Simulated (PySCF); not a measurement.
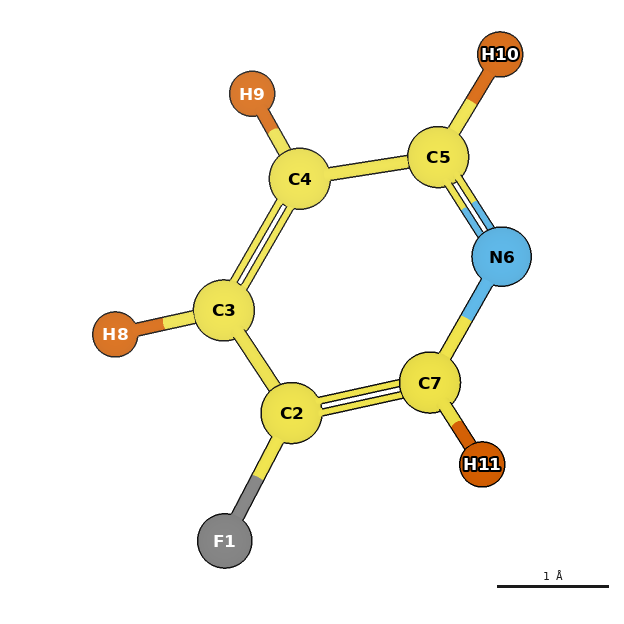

Numbered structure. The geometry was computed by an optimisation with PBE0-D3(BJ)/def2-SVP. No frequency run is at hand to confirm it as a minimum.

Give these bond angles: F1–C2–C3, C2–C3–C4, C2–C7–H11, C3–C2–C7, C3–C4–C5, C3–C4–H9, C4–C3–H8, C4–C5–N6, C4–C5–H10, C5–C4–H9, C5–N6–C7, N6–C7–H11.

| angle | degrees |
| --- | --- |
| F1–C2–C3 | 120.3 |
| C2–C3–C4 | 117.3 |
| C2–C7–H11 | 119.5 |
| C3–C2–C7 | 120.2 |
| C3–C4–C5 | 118.8 |
| C3–C4–H9 | 120.7 |
| C4–C3–H8 | 122.6 |
| C4–C5–N6 | 123.1 |
| C4–C5–H10 | 120.3 |
| C5–C4–H9 | 120.5 |
| C5–N6–C7 | 118.5 |
| N6–C7–H11 | 118.5 |

Run time: the PBE0-D3(BJ)/def2-SVP geometry optimisation behind this (11 atoms in its input) took 59 s on one thread (processor not recorded).
